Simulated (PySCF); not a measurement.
# CH5BiO (SMILES [H][Bi]([H])[O]C): what the fields show

The calculation's input:

```
{"job": {"kind": "uv", "xc": "CAM-B3LYP", "basis": "def2-SVPD", "ip": true, "nstates": 10}, "charge": 0, "multiplicity": 1}
Bi     0.902462     1.440557     0.415346
H      2.353788     1.377990    -0.647462
H      0.170160     2.665838    -0.684690
O     -0.016911    -0.185920    -0.578605
C     -0.695222    -1.106848     0.214100
H     -0.052176    -1.624758     0.957134
H     -1.107640    -1.889352    -0.447838
H     -1.554462    -0.677506     0.772025
```

Command:

```sh
OMP_NUM_THREADS=1 python probes_run.py task.json out
```

Geometry: PBE0-D3(BJ)/def2-SVP; core potentials replace the inner electrons of Bi.

Level of theory: CAM-B3LYP/def2-SVPD, SCF density, gas phase, scalar-relativistic core potentials on the heavy atoms (PySCF).

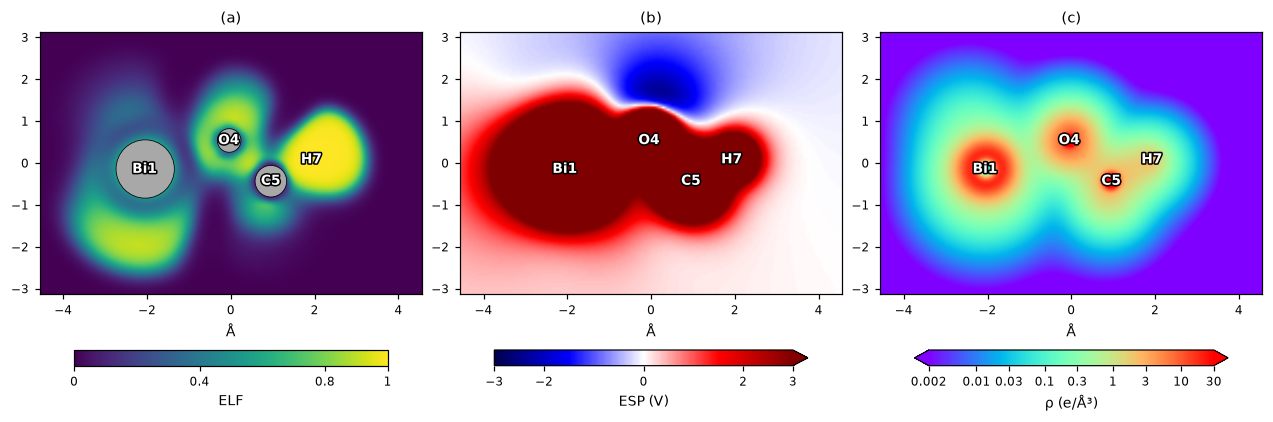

Figure 1. (a) ELF; (b) electrostatic potential; (c) electron density on the plane of atoms Bi1, O4 and C5. Grey discs cover the atomic cores in the ELF map.

### Interpret the plot.

Atoms in the plane: Bi, O, C and H. C–O (1.39 Å): ρ at the midpoint is about 2.1 e/Å³, with its minimum of 1.8 e/Å³ about 0.5 Å from C; the ELF peaks at about 0.90 between the atoms; a polar covalent bond. Bi–O (2.12 Å): the density is about 0.67 e/Å³ at the midpoint; the ELF peaks at about 0.85 in the valence shell of O, 0.6 Å from its nucleus, and drops to about 0.15 between the two atoms. C–H (1.10 Å): the density is about 1.9 e/Å³ at the midpoint; the ELF climbs to about 1 towards the hydrogen, as it does in any bond to H: an ordinary covalent bond to hydrogen. The ELF also peaks beside O4, away from the bonds: lone-pair regions. In this plane, outside the dense part of the molecule, the potential is most negative (−2.4 V) near O4.

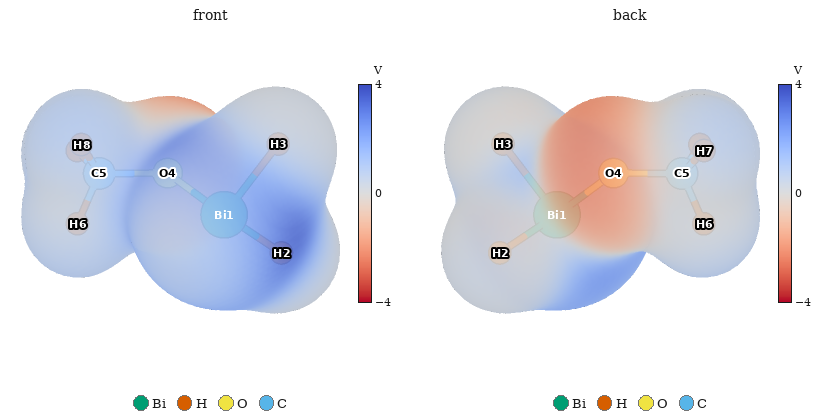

Figure 2. The electrostatic potential painted on the density surface at 0.004 e/bohr³, seen from the front and from behind; the colour scale runs from red (negative) to blue (positive).

### Describe the electrostatic potential map.

The most negative region (about −2.1 V) lies over O4, the most positive (about +3.1 V) over Bi1. O4 is a likely acceptor of a hydrogen bond.

### How polar is the molecule by this calculation?

Its dipole moment is 2.65 D.

Timing: the TDDFT CAM-B3LYP/def2-SVPD run behind this (8 atoms in its input) took 1.8 min (wall time) on one thread (processor not recorded).
